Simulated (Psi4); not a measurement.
**Run report: HCl, geometry relaxation (part 1 of 2)**

HCl, SMILES Cl, computed with CAM-B3LYP/cc-pVTZ, RKS (Psi4 1.11).

The geometry comes from this level: PBE0-D4/def2-TZVP.

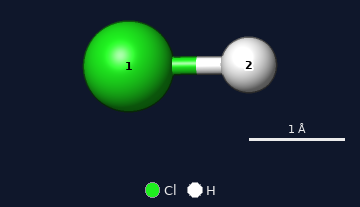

The starting structure (ball-and-stick view, seen at a tilt; atoms are numbered from 1 in the order of the input). Bond lengths as drawn: Cl–H 1.28 Å.

## Input file (input.dat)
```
memory 1.6 GB

molecule m {
  0 1
  Cl     0.546000    -0.178500     0.280800
  H     -0.546000     0.178500    -0.280800
  symmetry c1
}

set basis cc-pVTZ
set reference rks
set puream true
set scf_type pk
set dft_radial_points 150
set dft_spherical_points 974
set g_convergence gau_tight
set geom_maxiter 50

e = optimize('cam-b3lyp')
```

Launched with:
```bash
psi4 -n 1 input.dat output.dat
```

## What the program printed
```
Psi4 1.11 release

gradient() will perform analytic gradient computation.

   => Loading Basis Set <=

    Name: CC-PVTZ
    Role: ORBITAL
    Keyword: BASIS

         ---------------------------------------------------------
                                   SCF
                              RKS Reference
                        1 Threads,   1525 MiB Core
         ---------------------------------------------------------

  ==> Geometry <==

    Molecular point group: c1
    Full point group: C_inf_v

    Geometry (in Angstrom), charge = 0, multiplicity = 1:

       Center              X                  Y                   Z               Mass
    ------------   -----------------  -----------------  -----------------  -----------------
         CL          -0.000000000000     0.000000000000     0.035823152977    34.968852682000
         H            0.000000000000    -0.000000000000    -1.242968292099     1.007825032230

  Running in c1 symmetry.

  Rotational constants: A = ************  B =     10.52329  C =     10.52329 [cm^-1]
  Rotational constants: A = ************  B = 315480.32967  C = 315480.32967 [MHz]
  Nuclear repulsion =    7.034776949773979

  Charge       = 0
  Multiplicity = 1
  Electrons    = 18
  Nalpha       = 9
  Nbeta        = 9

  ==> Algorithm <==

  SCF Algorithm Type is PK.
  DIIS enabled.
  MOM disabled.
  Fractional occupation disabled.
  Guess Type is SAD.
  Energy threshold   = 1.00e-08
  Density threshold  = 1.00e-08
  Integral threshold = 1.00e-12

  ==> Primary Basis <==

  Basis Set: CC-PVTZ
    Blend: CC-PVTZ
    Number of shells: 18
    Number of basis functions: 48
    Number of Cartesian functions: 54
    Spherical Harmonics?: true
    Max angular momentum: 3

  ==> DFT Potential <==

   => LibXC <=

    Version 7.1.2

   => Composite Functional: CAM-B3LYP <=

    CAM-B3LYP Hyb-GGA Exchange-Correlation Functional

    Deriv               =              1
    GGA                 =           TRUE
    Meta                =          FALSE

    Exchange Hybrid     =           TRUE
    MP2 Hybrid          =          FALSE

   => Exchange Functionals <=

    0.3500         Becke 88 [omega = 0.3300]
    0.4600   Short-range recipe for B88 functional - erf [omega = 0.3300]

   => Exact (HF) Exchange <=

    0.4600            HF,LR [omega = 0.3300]
    0.1900               HF

   => Correlation Functionals <=

    0.1900   Vosko, Wilk & Nusair (VWN5)
    0.8100   Lee, Yang & Parr

   => LibXC Density Thresholds  <==

    XC_HYB_GGA_XC_CAM_B3LYP:  1.00E-14

   => Molecular Quadrature <=

    Radial Scheme          =       TREUTLER
    Pruning Scheme         =           NONE
    Nuclear Scheme         =       TREUTLER

    Blocking Scheme        =         OCTREE
    BS radius alpha        =              1
    Pruning alpha          =              1
    Radial Points          =            150
    Spherical Points       =            974
    Total Points           =         274516
    Total Blocks           =           2034
    Max Points             =            256
    Max Functions          =             48
    Weights Tolerance      =       1.00E-15

  ==> Integral Setup <==

  Using in-core PK algorithm.
   Calculation information:
      Number of atoms:                   2
      Number of AO shells:              18
      Number of primitives:             68
      Number of atomic orbitals:        54
      Number of basis functions:        48

      Integral cutoff                 1.00e-12
      Number of threads:                 1

  Performing in-core PK
  Using 2076228 doubles for integral storage.
  We computed 14706 shell quartets total.
  Whereas there are 14706 unique shell quartets.

  Computing range-separated integrals for PK
  We computed 14706 wK shell quartets total.
  Whereas there are 14706 wK unique shell quartets.

  ==> DiskJK: Disk-Based J/K Matrices <==

    J tasked:                  Yes
    K tasked:                  Yes
    wK tasked:                 Yes
    Omega:               3.300E-01
    Memory [MiB]:              770
    Schwarz Cutoff:          1E-12

  Cached 100.0% of DFT collocation blocks in 0.365 [GiB].

  Minimum eigenvalue in the overlap matrix is 3.6680908270E-03.
  Reciprocal condition number of the overlap matrix is 9.4533870142E-04.
    Using symmetric orthogonalization.

  ==> Pre-Iterations <==

  SCF Guess: Superposition of Atomic Densities via on-the-fly atomic UHF (no occupation information).

   -------------------------
    Irrep   Nso     Nmo
   -------------------------
     A         48      48
   -------------------------
    Total      48      48
   -------------------------

  ==> Iterations <==

                        Total Energy        Delta E     RMS |[F,P]|

   @RKS iter SAD:  -460.70604276495988   -4.60706e+02   0.00000e+00
   @RKS iter   1:  -460.81558139700195   -1.09539e-01   4.78430e-03 DIIS/ADIIS
   @RKS iter   2:  -460.82761467230483   -1.20333e-02   3.52011e-03 DIIS/ADIIS
   @RKS iter   3:  -460.83890478412434   -1.12901e-02   1.30250e-04 DIIS/ADIIS
   @RKS iter   4:  -460.83893164652045   -2.68624e-05   5.41835e-05 DIIS
   @RKS iter   5:  -460.83893595542440   -4.30890e-06   8.47218e-06 DIIS
   @RKS iter   6:  -460.83893606989403   -1.14470e-07   6.02300e-07 DIIS
   @RKS iter   7:  -460.83893607070848   -8.14453e-10   6.81040e-08 DIIS
   @RKS iter   8:  -460.83893607071832   -9.83391e-12   1.05714e-08 DIIS
   @RKS iter   9:  -460.83893607071803    2.84217e-13   7.23425e-10 DIIS
  Energy and wave function converged.

  ==> Post-Iterations <==

   Electrons on quadrature grid:
      Ntotal   =   17.9999999996 ; deviation = -3.999e-10

    Orbital Energies [Eh]
    ---------------------

    Doubly Occupied:

       1A   -101.636414     2A     -9.544375     3A     -7.308209
       4A     -7.299387     5A     -7.299387     6A     -0.927966
       7A     -0.538560     8A     -0.399325     9A     -0.399325

    Virtual:

      10A      0.045336    11A      0.233841    12A      0.387629
      13A      0.391345    14A      0.391345    15A      0.435855
      16A      0.435855    17A      0.520290    18A      0.520290
      19A      0.601259    20A      0.794210    21A      0.929341
      22A      0.929341    23A      1.333286    24A      1.909776
      25A      1.931170    26A      1.931170    27A      1.957480
      28A      1.957480    29A      2.094065    30A      2.094065
      31A      2.156962    32A      2.156962    33A      2.170474
      34A      2.253696    35A      2.253696    36A      2.339127
      37A      2.339127    38A      2.468005    39A      2.931630
      40A      3.358712    41A      3.358712    42A      3.694352
      43A      3.694352    44A      4.002956    45A      4.162557
      46A      4.162557    47A      4.464789    48A      5.927246

    Final Occupation by Irrep:
              A
    DOCC [     9 ]
    NA   [     9 ]
    NB   [     9 ]

  @RKS Final Energy:  -460.83893607071803

   => Energetics <=

    Nuclear Repulsion Energy =              7.0347769497739794
    One-Electron Energy =                -649.9213834952513480
    Two-Electron Energy =                 203.9062152134325174
    DFT Exchange-Correlation Energy =     -21.8585447386732312
    Empirical Dispersion Energy =           0.0000000000000000
    VV10 Nonlocal Energy =                  0.0000000000000000
    Total Energy =                       -460.8389360707180344

Computation Completed

Properties will be evaluated at   0.000000,   0.000000,   0.000000 [a0]

Properties computed using the SCF density matrix

 Multipole Moments:

 ------------------------------------------------------------------------------------
     Multipole            Electronic (a.u.)      Nuclear  (a.u.)        Total (a.u.)
 ------------------------------------------------------------------------------------

 L = 1.  Multiply by 2.5417464519 to convert [e a0] to [Debye]
 Dipole X            :          0.0000000            0.0000000            0.0000000
 Dipole Y            :         -0.0000000           -0.0000000           -0.0000000
 Dipole Z            :          0.7127680           -1.1980385           -0.4852706
 Magnitude           :                                                    0.4852706

 ------------------------------------------------------------------------------------

	total time  =          6 seconds =       0.10 minutes

         ------------------------------------------------------------
                                   SCF GRAD
         ------------------------------------------------------------

  ==> Geometry <==

    Molecular point group: c1
    Full point group: C_inf_v

    Geometry (in Angstrom), charge = 0, multiplicity = 1:

       Center              X                  Y                   Z               Mass
    ------------   -----------------  -----------------  -----------------  -----------------
         CL          -0.000000000000     0.000000000000     0.035823152977    34.968852682000
         H            0.000000000000    -0.000000000000    -1.242968292099     1.007825032230

  Nuclear repulsion =    7.034776949773979

  ==> Basis Set <==

  Basis Set: CC-PVTZ
    Blend: CC-PVTZ
    Number of shells: 18
    Number of basis functions: 48
    Number of Cartesian functions: 54
    Spherical Harmonics?: true
    Max angular momentum: 3

  ==> DirectJKGrad: Integral-Direct SCF Gradients <==

    Gradient:                    1
    J tasked:                  Yes
    K tasked:                  Yes
    wK tasked:                 Yes
    Omega:               3.300E-01
    Integrals threads:           1
    Schwarz Cutoff:          1E-12

   => Molecular Quadrature <=

    Radial Scheme          =       TREUTLER
    Pruning Scheme         =           NONE
    Nuclear Scheme         =       TREUTLER

    Blocking Scheme        =         OCTREE
    BS radius alpha        =              1
    Pruning alpha          =              1
    Radial Points          =            150
    Spherical Points       =            974
    Total Points           =         274516
    Total Blocks           =           2034
    Max Points             =            256
    Max Functions          =             48
    Weights Tolerance      =       1.00E-15

  -Total Gradient:
     Atom            X                  Y                   Z
    ------   -----------------  -----------------  -----------------
       1       -0.000000000000     0.000000000000    -0.000867788513
       2       -0.000000000000     0.000000000000     0.000867782735

	total time  =          4 seconds =       0.07 minutes

    			-----------------------------------------

    			 OPTKING 3.0: for geometry optimizations

    			        with contributions from

    			-----------------------------------------

	                            ===> Fragment 1 <==

	 Z (Atomic Numbers)          Masses                          Geom
	      17.000000            34.968853         -0.00000000  0.00000000  0.06769595
	       1.000000             1.007825          0.00000000 -0.00000000 -2.34886965

	 - Coordinate -           - BOHR/RAD -       - ANG/DEG -
	 R(1,2)           =         2.416566           1.278791

	        --- Internal Coordinate Step in ANG or DEG, aJ/ANG or AJ/DEG ---
	-------------------------------------------------------------------------------
	           Coordinate      Previous         Force          Change          New
	           ----------      --------        ------          ------        ------
	               R(1,2)       1.27879        0.00715        0.00144       1.28023
	-------------------------------------------------------------------------------

	                                 ==> Convergence Check <==

	Measures of convergence in internal coordinates in au.

	Criteria marked as inactive (o), active & met (*), and active & unmet ( ).

	----------------------------------------------------------------------------------------------~
	   Step    Total Energy     Delta E     Max Force     RMS Force      Max Disp      RMS Disp   ~
	----------------------------------------------------------------------------------------------~
	  Convergence Criteria              o    1.50e-05 *    1.00e-05 *    6.00e-05 *    4.00e-05 *~
	----------------------------------------------------------------------------------------------~
	     1    -460.83893607   -4.61e+02 o    8.68e-04      8.68e-04      2.71e-03      2.71e-03    ~
	----------------------------------------------------------------------------------------------

Next Geometry in Ang
	Fragment 1 (Ang)

	   Cl  -0.0000000000   0.0000000000   0.0365408224
	    H   0.0000000000  -0.0000000000  -1.2436859615

    Structure for next step:
    Molecular point group: c1
    Full point group: C_inf_v

    Geometry (in Angstrom), charge = 0, multiplicity = 1:

    CL          -0.000000000000     0.000000000000     0.035863361535
    H            0.000000000000    -0.000000000000    -1.244363422318

gradient() will perform analytic gradient computation.

  ==> Geometry <==

    Molecular point group: c1
    Full point group: C_inf_v

    Geometry (in Angstrom), charge = 0, multiplicity = 1:

       Center              X                  Y                   Z               Mass
    ------------   -----------------  -----------------  -----------------  -----------------
         CL          -0.000000000000     0.000000000000     0.035863361535    34.968852682000
         H            0.000000000000    -0.000000000000    -1.244363422318     1.007825032230

  Running in c1 symmetry.

  Rotational constants: A = ************  B =     10.49971  C =     10.49971 [cm^-1]
  Rotational constants: A = ************  B = 314773.31851  C = 314773.31851 [MHz]
  Nuclear repulsion =    7.026889840810191

  Charge       = 0
  Multiplicity = 1
  Electrons    = 18
  Nalpha       = 9
  Nbeta        = 9

  ==> Algorithm <==

  SCF Algorithm Type is PK.
  DIIS enabled.
  MOM disabled.
  Fractional occupation disabled.
  Guess Type is READ.
  Energy threshold   = 1.00e-08
  Density threshold  = 1.00e-08
  Integral threshold = 1.00e-12

   => Molecular Quadrature <=

    Radial Scheme          =       TREUTLER
    Pruning Scheme         =           NONE
    Nuclear Scheme         =       TREUTLER

    Blocking Scheme        =         OCTREE
    BS radius alpha        =              1
    Pruning alpha          =              1
    Radial Points          =            150
    Spherical Points       =            974
    Total Points           =         274517
    Total Blocks           =           2034
    Max Points             =            256
    Max Functions          =             48
    Weights Tolerance      =       1.00E-15

   => Loading Basis Set <=

    Name: CC-PVTZ
    Role: ORBITAL
    Keyword: BASIS

  Reading orbitals from file scr/output.m.600489.180.npy, no projection.

  ==> DiskJK: Disk-Based J/K Matrices <==

    J tasked:                  Yes
    K tasked:                  Yes
    wK tasked:                 Yes
    Omega:               3.300E-01
    Memory [MiB]:              770
    Schwarz Cutoff:          1E-12

  Cached 100.0% of DFT collocation blocks in 0.365 [GiB].
```

Timing: the Psi4 run behind this (2 atoms in its input, 3 SCF iterations) took 28 s (wall time) on one thread of Intel Xeon Platinum 8488C (Sapphire Rapids). The host was shared with other jobs.
